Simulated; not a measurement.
MoSe

```yaml
crystal:
  lattice:
    - [4.00507, 0.00000, 0.00000]
    - [-2.00254, 3.46850, 0.00000]
    - [0.00000, 0.00000, 6.81914]
  atoms:
    - { symbol: Mo, position: [0.00000, 0.00000, 0.00000] }
    - { symbol: Mo, position: [0.00000, 0.00000, 0.50000] }
    - { symbol: Se, position: [0.33333, 0.66667, 0.25000] }
    - { symbol: Se, position: [0.66667, 0.33333, 0.75000] }
```

Space group P6₃/mmc; started from the nickel arsenide prototype, which need not be the ambient phase; Hubbard U of 4.38 eV on Mo d only; spin-polarised.

Computed with an electronic-structure code, DFT r2SCAN+U, scalar-relativistic, plane waves, PAW.

Core electrons are frozen (PAW), and the valence fields are smoothed inside the atomic spheres.

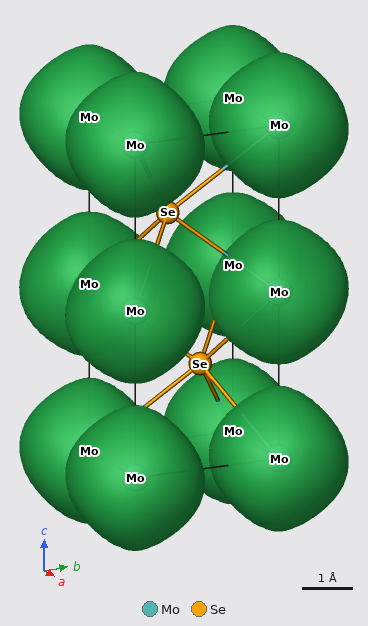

Figure 1. Isosurface of the spin density (up minus down) at +0.08 e/Å³ (green), seen slightly off an axis. Sticks mark near contacts.

Question: Describe the spin distribution.

Answer: The largest spin moments sit on Mo: +3.5 μB (×2) in one cell of 4 atoms, with smaller moments on other sites: Se (up to −0.24 μB): parallel main moments (a ferromagnetic arrangement) in this solution. The cell of the calculation (4 atoms) carries 8.0 μB of net spin moment.

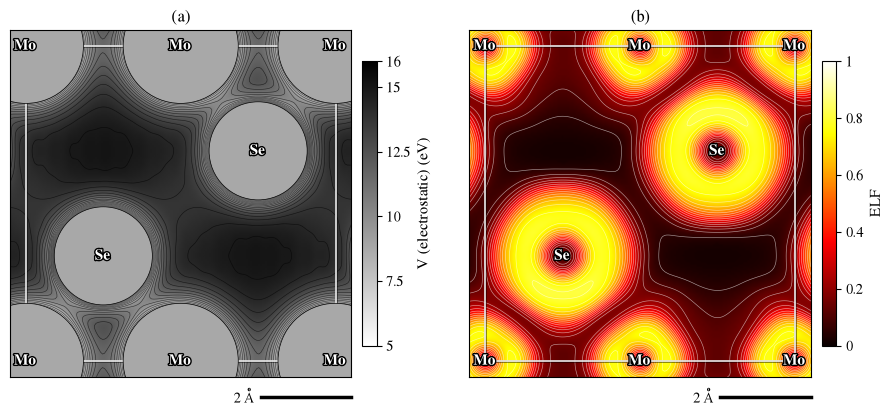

Figure 2. (a) electrostatic potential energy of an electron; (b) ELF on the (110) plane of the conventional cell. Grey discs cover the atomic cores in the potential map.

Question: Interpret the plot.

Answer: Atoms in the plane: Mo and Se.
Mo–Se (2.87 Å): the ELF is about 0.35 at the midpoint and 0.15 at its lowest between the atoms.
The features right at Mo lie inside the PAW spheres, where the map follows smoothed inner orbitals and isn't to be read closely.
Outside the cores the potential energy rises away from the atoms and is highest about 2.3 Å from the nearest atoms; its zero is arbitrary.

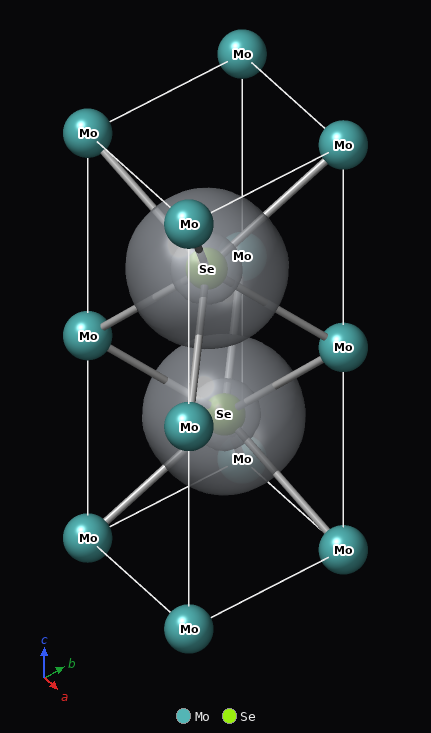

Figure 3. Isosurface of the electron localisation function at 0.65 (grey), seen at an oblique angle. Core shells and regions of very low density are left out. Sticks mark near contacts.

Question: Identify the bonds, lone pairs and shells in this picture.

Answer: The ELF exceeds this value in two regions wrapped around Se (the valence shell of each), counted in one cell of 4 atoms. Any copies at cell faces, edges or corners count once.

Question: Does the calculation give a band gap?

Answer: It has no gap at the Fermi level in this calculation; for some compounds with open d or f shells that is a failure of the functional, or of the magnetic order tried, and not a property.

Timing: the r2SCAN+U cell relaxation behind this (4 atoms in its input) took 2.3 min on one thread of Intel Xeon Platinum 8488C (Sapphire Rapids), with a peak memory of 1.2 GiB. The command was `dft run input.yaml --threads 1 --pin off --max-ram 2560MiB --backend cpu --events-out ev --progress --plain --runs-dir out`. The host was shared with other jobs. The program was a development build.
